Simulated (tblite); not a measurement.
Energy and gradient calculation, with input and output: Si2H5Br (charge +1)

The run: energy and gradient calculation of Si2H5Br, charge +1, multiplicity 2. Method and program: IPEA1-xTB, U-SCC (tblite 0.8.0).

The geometry is that of the parent species in another charge or spin state. The geometry comes from this level: PBE0-D4/def2-TZVP.

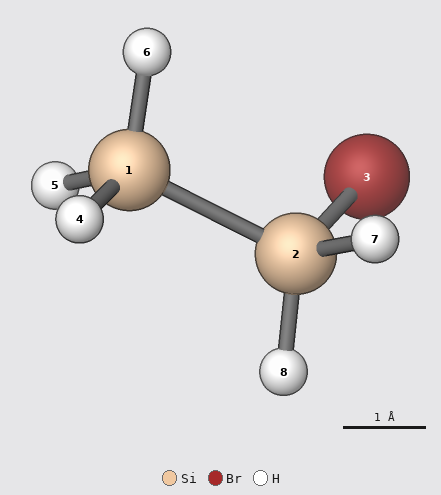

The input geometry (ball-and-stick view, seen at a tilt; atoms are numbered from 1 in the order of the input).

Key numbers

| quantity | value |
| --- | --- |
| outcome | converged |
| total energy | −10.081148 hartree |
| basis functions | 37 |
| largest force | 1.746 eV/Å |
| hardware | 1 thread of Intel Xeon @ 2.50GHz (Skylake/Cascade Lake), 189 GiB of memory available, shared host |
| peak memory | 0.067 GiB |

The input (job.py)
```python
import json
import numpy as np
from tblite.interface import Calculator
from tblite.interface import symbols_to_numbers

geometry = """
Si    -0.690000     0.902700    -0.398400
Si     0.515800    -0.969400     0.308800
Br     2.500800    -0.280200     1.059200
H     -2.023500     0.479600    -0.905700
H      0.056200     1.586200    -1.486000
H     -0.870900     1.834000     0.744600
H     -0.159800    -1.684200     1.420900
H      0.763500    -1.925900    -0.799300
"""
lines = [l.split() for l in geometry.strip().splitlines()]
symbols = [l[0] for l in lines]
numbers = np.array(symbols_to_numbers(symbols))
positions = np.array([l[1:4] for l in lines], float) / 0.5291772

calculator = Calculator("IPEA1-xTB", numbers, positions, charge=1, uhf=1)
calculator.set("verbosity", 0)
calculator.set("accuracy", 0.1)
calculator.add("spin-polarization", 1.0)
result = calculator.singlepoint()

print(f"Energy: {result.get('energy') * 27.211386:.8f} eV")
eps = np.atleast_2d(result.get("orbital-energies")) * 27.211386
occ = np.atleast_2d(result.get("orbital-occupations"))
filled = occ.sum(axis=0) if eps.shape[0] == 1 else occ[0]
homo = np.nonzero(filled > 0.5)[0].max()
print(f"HOMO {eps[0, homo]:.4f} eV")
if homo + 1 < eps.shape[1]:
    print(f"LUMO {eps[0, homo + 1]:.4f} eV, gap {eps[0, homo + 1] - eps[0, homo]:.4f} eV")
mu = result.get("dipole") * 2.541746
print(f"Dipole moment: {np.linalg.norm(mu):.4f} D, components " + " ".join(f"{c:.4f}" for c in mu))
q = result.get("charges")
g = result.get("gradient")
print("atom     charge      dE/dx        dE/dy        dE/dz   (Eh/bohr)")
for i, s in enumerate(symbols):
    print(f"{s:<2}{i + 1:<3} {q[i]:9.4f} {g[i, 0]:12.7f} {g[i, 1]:12.7f} {g[i, 2]:12.7f}")
print(f"gradient norm {np.linalg.norm(g):.6f} Eh/bohr")
out = {k: np.asarray(result.get(k)).tolist() for k in ("energy", "gradient", "charges", "dipole", "orbital-energies", "orbital-occupations")}
out.update(symbols=symbols, positions=(positions * 0.529177210903).tolist())
json.dump(out, open("results.json", "w"))
```

Command:
```bash
python job.py
```

What the program printed
```
Energy: -274.32200104 eV
HOMO -15.4507 eV
LUMO -11.5247 eV, gap 3.9260 eV
Dipole moment: 1.6428 D, components -1.2849 -0.8974 -0.4924
atom     charge      dE/dx        dE/dy        dE/dz   (Eh/bohr)
Si1      0.3779    0.0142785   -0.0204170    0.0082321
Si2      0.3963   -0.0188868    0.0261072   -0.0107088
Br3      0.0562    0.0168022    0.0021334    0.0067546
H 4      0.0280   -0.0154681   -0.0019623   -0.0062139
H 5      0.0283    0.0056622    0.0093510   -0.0120333
H 6      0.0283   -0.0036962    0.0118411    0.0104687
H 7      0.0425   -0.0040965   -0.0122892    0.0131730
H 8      0.0425    0.0054048   -0.0147642   -0.0096724
gradient norm 0.060544 Eh/bohr
```

Time and hardware: the tblite run behind this (8 atoms in its input) took 0.33 s of wall time on one thread of Intel Xeon at 2.5 GHz (Skylake/Cascade Lake). The machine was shared with other jobs.
